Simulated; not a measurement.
Geometry relaxation of C3H3F2N

- system: C3H3F2N
- method: RKS PBE0-D4/STO-3G

It belongs to a series of runs on one base structure; here: end point A relaxed. Figures and captions count atoms from 1; the log counts them from 0 in places.

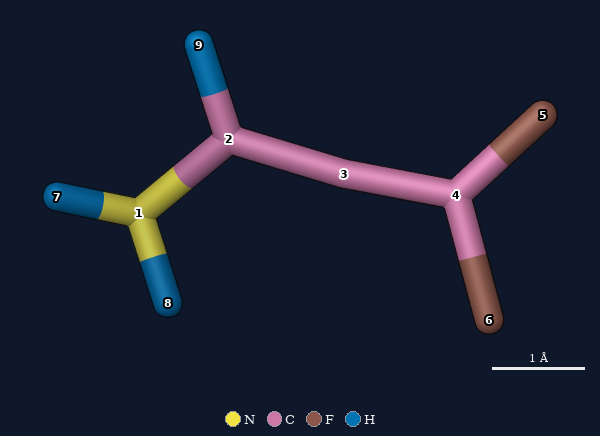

*The structure as given in the input (stick view, seen at a tilt; atoms are numbered from 1 in the order of the input).*

Bond lengths as drawn: C–C 1.26 to 1.32 Å, C–F 1.30 to 1.42 Å, C–H 1.10 Å, C–N 1.37 Å and H–N 0.96 to 1.03 Å.

### Input
```yaml
crystal:
  periodic: [false, false, false]
  atoms:
    - { symbol: "N", position_ang: [-0.1077, -1.5047, 0.9154] }
    - { symbol: C, position_ang: [0.6348, -0.4799, 0.3899] }
    - { symbol: C, position_ang: [0.0943, 0.546, -0.236] }
    - { symbol: C, position_ang: [-0.2971, 1.5849, -0.8385] }
    - { symbol: F, position_ang: [0.3671, 2.6886, -0.9961] }
    - { symbol: F, position_ang: [-1.6117, 1.5264, -1.3638] }
    - { symbol: H, position_ang: [0.3354, -2.357, 1.006] }
    - { symbol: H, position_ang: [-1.0303, -1.5187, 0.4517] }
    - { symbol: H, position_ang: [1.7038, -0.5319, 0.6543] }
basis:
  gaussian: { orbitals: STO-3G }
hamiltonian:
  xc: pbe0
  dispersion: d4
relax:
  f_tol: 0.02
  max_steps: 50
```

Hardware: 1 thread of Arm Neoverse V1, 24 GiB of memory available, shared host.

Run as:
```bash
dft run input.yaml --threads 1 --pin off --max-ram 2048MiB --backend cpu --events-out ev --progress --plain --runs-dir out
```

### What the program printed
```
The last accepted step is kept in [file] (removed where the run ends without a failure and the disk answers)
Engine: dft, aarch64-unknown-linux-gnu
Functional definition: PBE0
  parameter a = 0.25
  parameter kappa = 0.804
  parameter beta = 0.06672455060314922
  exchange = (1 - a)*pbe_x(kappa = kappa, mu = beta*pi^2/3) + a*exact_x
  correlation = pbe_c(beta = beta)
506 factors; integrals over basis functions are off by at most 9.9e-6 eV
mean field evaluation 1: about -9928.2111 eV, gradient 3.4e1 eV
mean field evaluation 2: about -9918.9606 eV, gradient 6.2e1 eV
mean field evaluation 4: about -9931.7715 eV, gradient 3.2e0 eV
mean field evaluation 8: about -9931.7769 eV, gradient 3.5e-1 eV
mean field evaluation 16: about -9931.7774 eV, gradient 1.7e-5 eV
mean field -9931.77742802 eV, -364.9860884792 hartree, gradient 1.8e-5 eV, S^2 0.000000; 0 other end points of the search recorded, 0 dependent functions left out
the calculation of the forces begins
reference -9931.77744200 eV, -364.9860889931 hartree; 23, 23 occupied and 10, 10 virtual orbitals, 506 factors
relax step   1: F+E_penalty+E_count = -9931.90136197 eV  Δ(F+E_penalty+E_count) = +0.000e0 eV  max|allowed force component| = 4.496e0 eV/Å  Δτ_max = 0.0000 Å  (27 SCF iters, accepted)
these checks for a lower state are left out or cut short: starts, cluster_reference, orbital_swaps, neighbouring_geometries, increment
506 factors; integrals over basis functions are off by at most 9.4e-6 eV
mean field -9933.03696577 eV, -365.0323756378 hartree, gradient 2.5e-5 eV, S^2 0.000000; 0 other end points of the search recorded, 0 dependent functions left out
[... from here on the field's lines of each further geometry are left out, up to the last ...]
relax step   2: F+E_penalty+E_count = -9933.15878385 eV  Δ(F+E_penalty+E_count) = -1.257e0 eV  max|allowed force component| = 1.797e0 eV/Å  Δτ_max = 0.1994 Å  (32 SCF iters, accepted)
relax step   3: F+E_penalty+E_count = -9933.77903468 eV  Δ(F+E_penalty+E_count) = -6.203e-1 eV  max|allowed force component| = 1.676e0 eV/Å  Δτ_max = 0.1948 Å  (32 SCF iters, accepted)
relax step   4: F+E_penalty+E_count = -9934.15896458 eV  Δ(F+E_penalty+E_count) = -3.799e-1 eV  max|allowed force component| = 1.450e0 eV/Å  Δτ_max = 0.1931 Å  (32 SCF iters, accepted)
relax step   5: F+E_penalty+E_count = -9934.35261863 eV  Δ(F+E_penalty+E_count) = -1.937e-1 eV  max|allowed force component| = 1.456e0 eV/Å  Δτ_max = 0.1909 Å  (32 SCF iters, accepted)
relax step   6: F+E_penalty+E_count = -9934.51510699 eV  Δ(F+E_penalty+E_count) = -1.625e-1 eV  max|allowed force component| = 7.984e-1 eV/Å  Δτ_max = 0.1986 Å  (31 SCF iters, accepted)
relax step   7: F+E_penalty+E_count = -9934.60312404 eV  Δ(F+E_penalty+E_count) = -8.802e-2 eV  max|allowed force component| = 2.663e-1 eV/Å  Δτ_max = 0.2000 Å  (32 SCF iters, accepted)
relax step   8: F+E_penalty+E_count = -9934.61744432 eV  Δ(F+E_penalty+E_count) = -1.432e-2 eV  max|allowed force component| = 2.351e-1 eV/Å  Δτ_max = 0.1997 Å  (27 SCF iters, accepted)
relax step   9: F+E_penalty+E_count = -9934.62293805 eV  Δ(F+E_penalty+E_count) = -5.494e-3 eV  max|allowed force component| = 4.180e-1 eV/Å  Δτ_max = 0.0721 Å  (28 SCF iters, accepted)
relax step  10: F+E_penalty+E_count = -9934.62838510 eV  Δ(F+E_penalty+E_count) = -5.447e-3 eV  max|allowed force component| = 2.561e-1 eV/Å  Δτ_max = 0.0496 Å  (28 SCF iters, accepted)
relax step  11: F+E_penalty+E_count = -9934.63027247 eV  Δ(F+E_penalty+E_count) = -1.887e-3 eV  max|allowed force component| = 2.605e-2 eV/Å  Δτ_max = 0.0122 Å  (27 SCF iters, accepted)
relax step  12: F+E_penalty+E_count = -9934.63053507 eV  Δ(F+E_penalty+E_count) = -2.626e-4 eV  max|allowed force component| = 2.833e-2 eV/Å  Δτ_max = 0.0122 Å  (27 SCF iters, accepted)
the calculation of the forces begins
reference -9934.51019446 eV, -365.0865157935 hartree; 23, 23 occupied and 10, 10 virtual orbitals, 506 factors
relax step  13: F+E_penalty+E_count = -9934.63060201 eV  Δ(F+E_penalty+E_count) = -6.694e-5 eV  max|allowed force component| = 1.504e-2 eV/Å  Δτ_max = 0.0054 Å  (21 SCF iters, accepted)
```

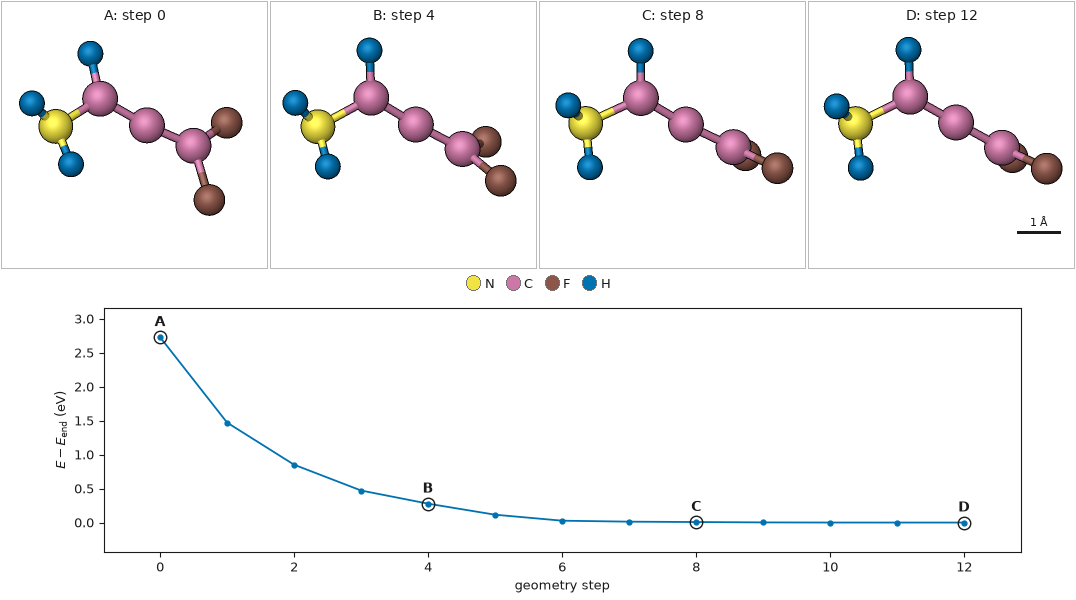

*Frames of the relaxation (ball-and-stick view, seen at a tilt) above the curves, on which the letters mark them (the first geometry is step 0 here and step 1 in the log).*

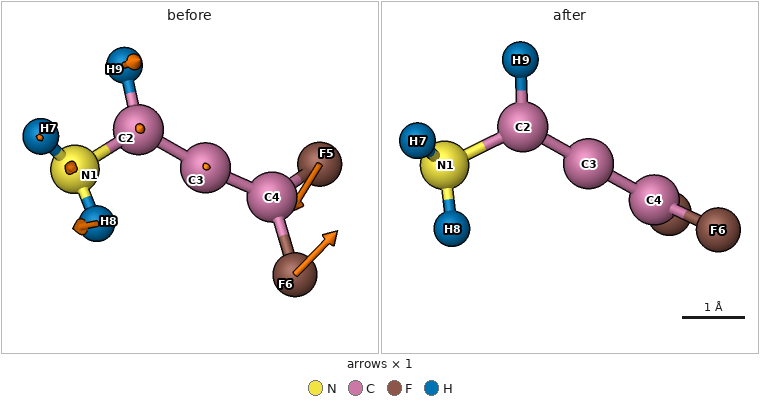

*Before (left) and after (right) the relaxation, at one scale (ball-and-stick view, seen at a tilt). The orange arrows give the displacements, at true length.*

Over 12 geometry steps the energy falls by 2.729 eV. Largest force component: 4.5 eV/Å at the start, 0.015 eV/Å at the end. F6 moves most after the best rigid fit: 1.05 Å. By element the largest moves are F 1.05 Å, H 0.63 Å, N 0.29 Å, C 0.17 Å. Among the contacts that change: N1–H7 0.965 → 1.048 Å, C4–F5 1.298 → 1.372 Å, N1–C2 1.370 → 1.441 Å, C3–C4 1.263 → 1.315 Å. Among the angles that change: C3–C4–F6 115.5° → 125.0°, H7–N1–H8 116.1° → 108.1°, F5–C4–F6 117.7° → 109.8°. (Atoms are counted from 1 in the order of the input.)

```
506 factors; integrals over basis functions are off by at most 9.8e-6 eV
mean field -9934.51018078 eV, -365.0865152906 hartree, gradient 1.8e-5 eV, S^2 0.000000; 1 other end points of the search recorded, 0 dependent functions left out
the calculation of the forces begins
reference -9934.51019446 eV, -365.0865157935 hartree; 23, 23 occupied and 10, 10 virtual orbitals, 506 factors
Total energy: -9934.63061569 eV, -365.0909411922 hartree
Atom 0 at    -0.006009    -1.417208     1.188973 Å, force    -0.009154    -0.011595    -0.006182 eV/Å
Atom 1 at     0.659846    -0.573850     0.229536 Å, force     0.007525    -0.004075     0.015043 eV/Å
Atom 2 at     0.151347     0.503086    -0.328768 Å, force    -0.000471     0.000878    -0.001159 eV/Å
Atom 3 at    -0.343663     1.588488    -0.881888 Å, force    -0.005855     0.003313    -0.005719 eV/Å
Atom 4 at    -0.340913     2.837928    -0.314798 Å, force    -0.000858    -0.005887    -0.002775 eV/Å
Atom 5 at    -0.942179     1.640095    -2.116195 Å, force     0.003136     0.004989     0.003684 eV/Å
Atom 6 at     0.245247    -2.422232     1.031091 Å, force    -0.001821     0.013370     0.002425 eV/Å
Atom 7 at    -1.045179    -1.324897     1.101494 Å, force     0.009066    -0.000123     0.001066 eV/Å
Atom 8 at     1.710105    -0.877709     0.073453 Å, force    -0.001568    -0.000870    -0.006383 eV/Å
Dipole moment:    -0.078749    -0.401984    -0.053978 e Å
```

### Trajectory as extended XYZ (Å, eV, eV/Å), 13 frames, from step=1 to step=13
```
9
Properties=species:S:1:pos:R:3:forces:R:3 step=1 energy=-9931.90136
N    -0.1077   -1.5047    0.9154   -3.1656   2.9493   0.8154
C     0.6348   -0.4799    0.3899    1.4624   1.4630  -0.4562
C     0.0943    0.5460   -0.2360    1.4794  -2.9568   2.2183
C    -0.2971    1.5849   -0.8385   -3.9433  -1.7235  -1.0168
F     0.3671    2.6886   -0.9961    0.5426   4.4965  -0.3102
F    -1.6117    1.5264   -1.3638    1.3668   1.3954  -1.3393
H     0.3354   -2.3570    1.0060    1.9514  -4.0910   0.7272
H    -1.0303   -1.5187    0.4517   -0.2973  -0.5242   0.3240
H     1.7038   -0.5319    0.6543    0.6036  -1.0086  -0.9624
9
Properties=species:S:1:pos:R:3:forces:R:3 step=2 energy=-9933.15878
N    -0.1231   -1.4979    0.9805   -0.7075   0.2541   1.1307
C     0.6476   -0.4771    0.4164    1.4416   0.0726  -0.8055
C     0.0999    0.5462   -0.2121    0.5230   0.1395   0.5581
C    -0.3201    1.6064   -0.8460   -1.7007  -1.0378  -0.6244
F     0.2741    2.8205   -0.9000   -0.6546   1.1094   0.3736
F    -1.5466    1.5501   -1.5487    1.7973   0.7031  -0.3715
H     0.3446   -2.4077    1.0751    0.1739  -0.4970   0.1430
H    -1.0478   -1.5374    0.5145   -0.1401  -0.3704   0.2935
H     1.7600   -0.6494    0.5033   -0.7329  -0.3736  -0.6974
9
Properties=species:S:1:pos:R:3:forces:R:3 step=3 energy=-9933.77903
N    -0.1214   -1.4759    1.0516    0.1029   0.1737   0.6568
C     0.6629   -0.5148    0.3481    0.2226  -0.0715  -0.1711
C     0.1123    0.5422   -0.2262    0.5253   0.4247   0.0758
C    -0.3298    1.6154   -0.8451   -0.9165   0.0223  -0.7873
F     0.1669    2.9055   -0.7612   -0.9343  -0.5821   0.4015
F    -1.4450    1.5599   -1.7074    1.6758   0.4248   0.2508
H     0.3392   -2.4073    1.1304   -0.0437   0.0377  -0.0247
H    -1.0598   -1.5504    0.6085   -0.0710  -0.1918   0.2408
H     1.7631   -0.7209    0.3843   -0.5612  -0.2379  -0.6426
9
Properties=species:S:1:pos:R:3:forces:R:3 step=4 energy=-9934.15897
N    -0.1157   -1.4482    1.1201    0.2043   0.2360   0.3823
C     0.6608   -0.5185    0.3404   -0.1472  -0.2451  -0.4938
C     0.1300    0.5473   -0.2359    0.5873   0.0557   0.0982
C    -0.3068    1.6071   -0.8788   -0.8443   1.1875  -0.1297
F     0.0412    2.9428   -0.6196   -0.7103  -1.4502  -0.0818
F    -1.3339    1.5589   -1.8271    1.3307   0.2340   0.2552
H     0.3411   -2.3870    1.1479    0.0120   0.0195  -0.0259
H    -1.0617   -1.5464    0.6891   -0.0583  -0.0241   0.2323
H     1.7337   -0.8024    0.2469   -0.3740  -0.0133  -0.2369
9
Properties=species:S:1:pos:R:3:forces:R:3 step=5 energy=-9934.35262
N    -0.0902   -1.4338    1.1626    0.1562   0.1333  -0.0131
C     0.6439   -0.5492    0.2816   -0.4499   0.1532   0.1335
C     0.1144    0.5481   -0.2319    0.4015  -0.0174   0.0668
C    -0.3669    1.6208   -0.8193   -0.1235   0.7566  -1.4562
F    -0.0161    2.9439   -0.5504   -0.7781  -1.1131   0.1183
F    -1.1952    1.5713   -1.9577    0.9975   0.2228   1.1544
H     0.3523   -2.3802    1.1526    0.0277  -0.1277  -0.0141
H    -1.0639   -1.5392    0.7875    0.0189   0.0246   0.2576
H     1.7103   -0.8281    0.1580   -0.2501  -0.0324  -0.2472
9
Properties=species:S:1:pos:R:3:forces:R:3 step=6 energy=-9934.51511
N    -0.0694   -1.4370    1.1984   -0.2534  -0.2020  -0.1655
C     0.5803   -0.5528    0.2473   -0.2318  -0.1553   0.1719
C     0.0926    0.5575   -0.2667   -0.0409  -0.1908   0.1518
C    -0.3339    1.6449   -0.8656   -0.1756   0.5298  -0.7984
F    -0.0981    2.9440   -0.4648   -0.2736  -0.4782   0.0702
F    -1.0469    1.6572   -2.0580    0.4215   0.0035   0.5830
H     0.4122   -2.3668    1.1828    0.1334   0.0244  -0.0107
H    -1.0768   -1.6474    0.9497    0.4196   0.5468   0.0549
H     1.6285   -0.8459    0.0598    0.0006  -0.0783  -0.0572
9
Properties=species:S:1:pos:R:3:forces:R:3 step=7 energy=-9934.60312
N    -0.0206   -1.4238    1.2235   -0.1910  -0.1923  -0.2309
C     0.5966   -0.5691    0.2370    0.2305   0.1089  -0.0595
C     0.0918    0.5303   -0.2805   -0.0416  -0.1810  -0.0005
C    -0.3355    1.6192   -0.8789   -0.0443   0.2265  -0.2247
F    -0.2532    2.8902   -0.3625   -0.0433  -0.1373  -0.0624
F    -0.9253    1.6580   -2.1240    0.0572  -0.0030   0.2663
H     0.3572   -2.3968    1.1050   -0.0827   0.0359   0.0377
H    -1.0579   -1.4764    1.0518    0.1616   0.0899   0.1602
H     1.6355   -0.8780    0.0117   -0.0463   0.0523   0.1136
9
Properties=species:S:1:pos:R:3:forces:R:3 step=8 energy=-9934.61744
N     0.0034   -1.4459    1.1960    0.1213  -0.2351   0.0331
C     0.6403   -0.5636    0.2525   -0.1248   0.1998  -0.0855
C     0.1038    0.5115   -0.2839    0.0899  -0.0108  -0.0261
C    -0.3383    1.5945   -0.8848    0.0368   0.0354   0.0725
F    -0.3083    2.8612   -0.3583   -0.0517  -0.0185  -0.0021
F    -0.9153    1.6181   -2.1287   -0.0239   0.0276  -0.0499
H     0.2452   -2.4357    0.9443   -0.0659  -0.0054   0.1695
H    -1.0420   -1.3551    1.1714    0.1413   0.0805  -0.1469
H     1.6997   -0.8313    0.0745   -0.1229  -0.0735   0.0353
9
Properties=species:S:1:pos:R:3:forces:R:3 step=9 energy=-9934.62294
N    -0.0056   -1.4366    1.2009    0.3951   0.1231  -0.0467
C     0.6318   -0.5691    0.2413    0.0515   0.1289   0.0126
C     0.1076    0.5162   -0.2875    0.0993  -0.0951  -0.0174
C    -0.3293    1.6036   -0.8845   -0.1172  -0.1808  -0.0044
F    -0.3028    2.8637   -0.3540    0.0151   0.1819   0.0672
F    -0.9305    1.6287   -2.1181    0.0205   0.0282  -0.0492
H     0.2703   -2.4251    1.0110    0.0409  -0.2229   0.0320
H    -1.0389   -1.3750    1.1134   -0.4180   0.0577  -0.0118
H     1.6860   -0.8527    0.0604   -0.0872  -0.0211   0.0177
9
Properties=species:S:1:pos:R:3:forces:R:3 step=10 energy=-9934.62838
N     0.0024   -1.4259    1.1949   -0.2318   0.1266   0.0191
C     0.6505   -0.5704    0.2357    0.2129  -0.2146   0.0337
C     0.1357    0.5035   -0.3136   -0.1264   0.2561  -0.0831
C    -0.3437    1.5901   -0.8785    0.0233  -0.0277  -0.0479
F    -0.3383    2.8448   -0.3249    0.0004  -0.0029   0.0226
F    -0.9235    1.6339   -2.1220   -0.0299   0.0119   0.0037
H     0.2447   -2.4277    1.0175    0.0510  -0.0969  -0.0268
H    -1.0386   -1.3275    1.1126    0.0724  -0.0396   0.0561
H     1.6995   -0.8671    0.0611    0.0281  -0.0129   0.0227
9
Properties=species:S:1:pos:R:3:forces:R:3 step=11 energy=-9934.63027
N    -0.0038   -1.4229    1.1923    0.0049  -0.0107  -0.0090
C     0.6548   -0.5724    0.2342    0.0261   0.0244  -0.0238
C     0.1410    0.5065   -0.3158    0.0071  -0.0069  -0.0185
C    -0.3428    1.5908   -0.8812    0.0118  -0.0133   0.0130
F    -0.3353    2.8444   -0.3245   -0.0059   0.0132   0.0068
F    -0.9351    1.6356   -2.1185   -0.0082   0.0019  -0.0060
H     0.2473   -2.4260    1.0228    0.0018   0.0013   0.0088
H    -1.0429   -1.3312    1.1066   -0.0146  -0.0031   0.0106
H     1.7054   -0.8712    0.0669   -0.0228  -0.0069   0.0181
9
Properties=species:S:1:pos:R:3:forces:R:3 step=12 energy=-9934.63054
N    -0.0047   -1.4183    1.1907   -0.0028  -0.0142  -0.0075
C     0.6580   -0.5731    0.2308    0.0283  -0.0156   0.0045
C     0.1481    0.5040   -0.3255    0.0059   0.0008   0.0035
C    -0.3432    1.5893   -0.8815   -0.0088  -0.0035  -0.0133
F    -0.3420    2.8392   -0.3162    0.0019   0.0076   0.0002
F    -0.9373    1.6387   -2.1179   -0.0066   0.0108  -0.0008
H     0.2459   -2.4226    1.0278   -0.0018   0.0065   0.0068
H    -1.0435   -1.3257    1.1044   -0.0152  -0.0014   0.0066
H     1.7074   -0.8779    0.0703   -0.0009   0.0089   0.0000
9
Properties=species:S:1:pos:R:3:forces:R:3 step=13 energy=-9934.63060
N    -0.0060   -1.4172    1.1890   -0.0092  -0.0116  -0.0062
C     0.6598   -0.5738    0.2295    0.0075  -0.0041   0.0150
C     0.1513    0.5031   -0.3288   -0.0005   0.0009  -0.0012
C    -0.3437    1.5885   -0.8819   -0.0059   0.0033  -0.0057
F    -0.3409    2.8379   -0.3148   -0.0009  -0.0059  -0.0028
F    -0.9422    1.6401   -2.1162    0.0031   0.0050   0.0037
H     0.2452   -2.4222    1.0311   -0.0018   0.0134   0.0024
H    -1.0452   -1.3249    1.1015    0.0091  -0.0001   0.0011
H     1.7101   -0.8777    0.0735   -0.0016  -0.0009  -0.0064
```

### Key numbers

```csv
quantity,value
outcome,converged
total energy,−9934.6306 eV
mean-field energy,−9934.5102 eV
largest force (length of the vector) at the end,0.017 eV/Å
wall time,27 s
peak memory,0.12 GiB
```
